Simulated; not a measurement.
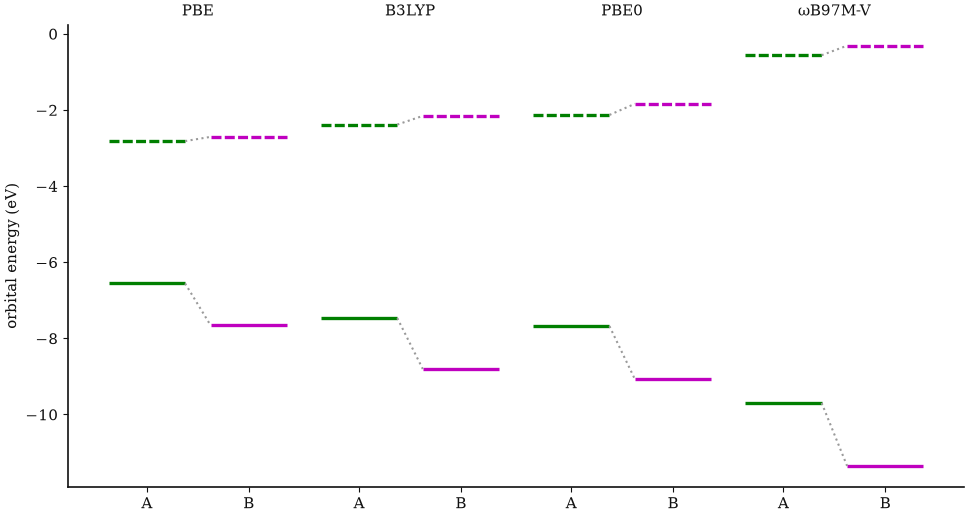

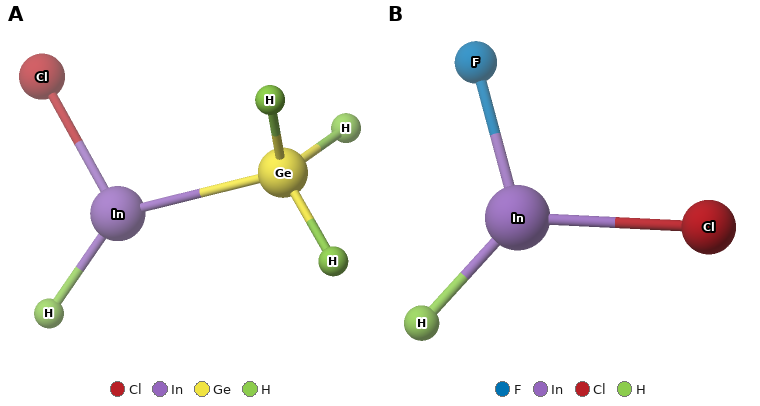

One change: A, InGeH₄Cl (SMILES [Cl][InH][GeH3]), becomes B, InHClF (SMILES [F][InH][Cl]). GeH₃ on In is replaced by F. HOMO (solid) and LUMO (dashed) computed in def2-TZVPP at PBE0-D4/def2-TZVP geometries, both minima by their frequencies, gas phase.

Q: What does the change do to HOMO and LUMO?

A: PBE: the HOMO falls by 1.10 eV, the LUMO rises by 0.11 eV, and the separation goes from 3.74 to 4.95 eV. B3LYP: the HOMO falls by 1.34 eV, the LUMO rises by 0.23 eV, and the separation goes from 5.08 to 6.65 eV. PBE0: the HOMO falls by 1.40 eV, the LUMO rises by 0.29 eV, and the separation goes from 5.55 to 7.24 eV. ωB97M-V: the HOMO falls by 1.66 eV, the LUMO rises by 0.25 eV, and the separation goes from 9.13 to 11.04 eV.

Q: Do the functionals agree on the effect?

A: They agree on the direction for both levels; the HOMO shift lies between −1.66 and −1.10 eV and the LUMO shift between 0.11 and 0.29 eV, while the separations themselves differ by up to 6.1 eV between functionals.

Known limits of this run: core potentials past krypton; spin-orbit coupling is left out, and with In it can shift these values.
